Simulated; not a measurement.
# Si on the As site in BAs: how the atoms around it move

Si on the As site in BAs, a crystal with space group F4̄3m: charge state −1, in a supercell of 54 atoms. The atoms were relaxed with r²SCAN.

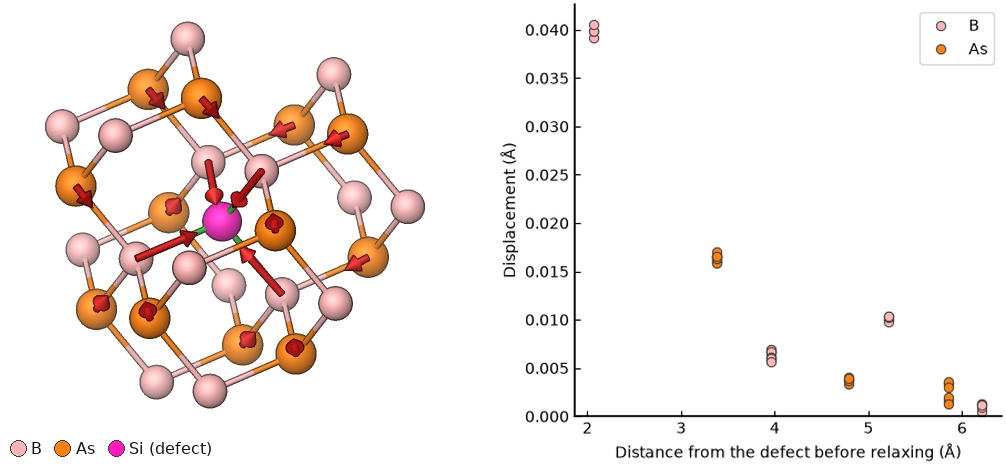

Left: the surroundings of the defect before relaxing, with arrows 37 times as long as the displacements. Right: how far each other atom moves.

The nearest neighbours of the Si atom are four B. Their distance from it shrinks from 2.07 to 2.03 Å on average. The largest displacement of another atom is 0.04 Å; beyond 5.1 Å, half the shortest distance between a defect and its periodic image, no atom moves by more than 0.02 Å.

Cost of the run (relaxation of atoms, r2SCAN, SiB27As26, 54 atoms, charge -1, k-mesh 2×2×2, cutoff 500 eV): 2.9 min of wall time on 8 threads of Arm Neoverse V2, shared host.
